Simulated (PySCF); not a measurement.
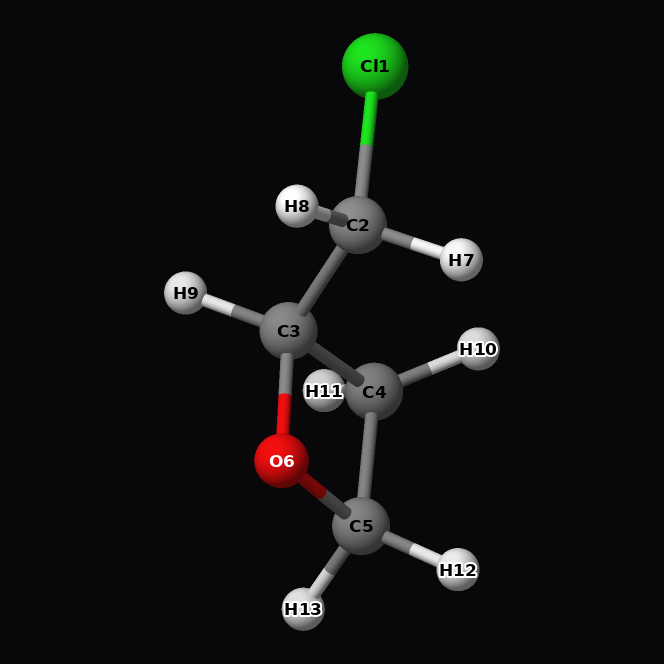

Computed geometry: PBE0-D3(BJ)/def2-SVP optimisation. No frequency run is at hand to confirm it as a minimum. Electric field gradients from the ground-state density, B3LYP/def2-TZVP (PySCF 2.14.0), non-relativistic apart from any core potentials.

Give the largest field-gradient component, the quadrupole coupling constant and the asymmetry for 35Cl at Cl1 (Q = −81.7 mb), 17O at O6 (Q = −25.6 mb), 2H at H7 (Q = 2.86 mb), 2H at H8 (Q = 2.86 mb), 2H at H9 (Q = 2.86 mb), 2H at H10 (Q = 2.86 mb).

```
atom  V_zz (a.u.)  e²qQ/h (MHz)     η
 Cl1        3.928         −75.4  0.02
  O6       −1.874         11.27  0.83
  H7        0.272         0.182  0.03
  H8        0.272         0.183  0.03
  H9        0.259         0.174  0.03
 H10        0.276         0.186  0.01
```

Run time: the B3LYP/def2-TZVP indirect spin-spin coupling run behind this (13 atoms in its input) needed 51 s on one thread (processor not recorded).
